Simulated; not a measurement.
# Bands of InSe along high-symmetry lines

A single layer of InSe with a hexagonal cell, 5.4 Å from its lowest to its highest nuclei; a = 4.029 Å in the plane. The bands below were taken from a PBE calculation by the program (a plane-wave cutoff of 420 eV and 6 × 6 × 1 k-points). Dots are the computed points. Zero is the top of the valence band.

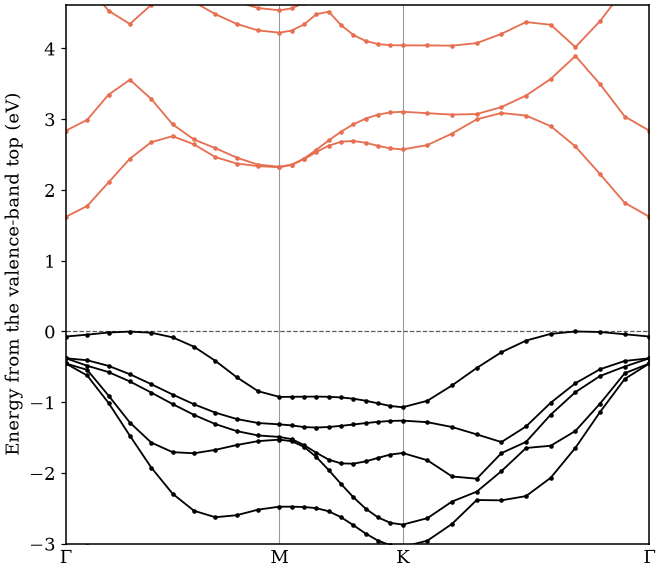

## Questions

1. Where on the path does the valence band peak?
2. Where does the lowest empty state lie?
3. Is the gap on this path direct, and how large is it?

## Answers

1. Between Γ and K (about 30 % of the way from Γ). Another maximum, between Γ and M (about 30 % of the way from Γ), lies only 2 meV lower.
2. At Γ.
3. Indirect, 1.62 eV; the smallest vertical gap is 1.69 eV.

PBE as a rule gives too small a gap, so the measured one is probably larger. Spin–orbit coupling is left out.

Cost of the run (SCF and bands, PBE, InSe, 4 atoms, k-mesh 6×6×1, cutoff 420 eV): 10 s of wall time on 4 threads of Arm Neoverse V1, shared host.
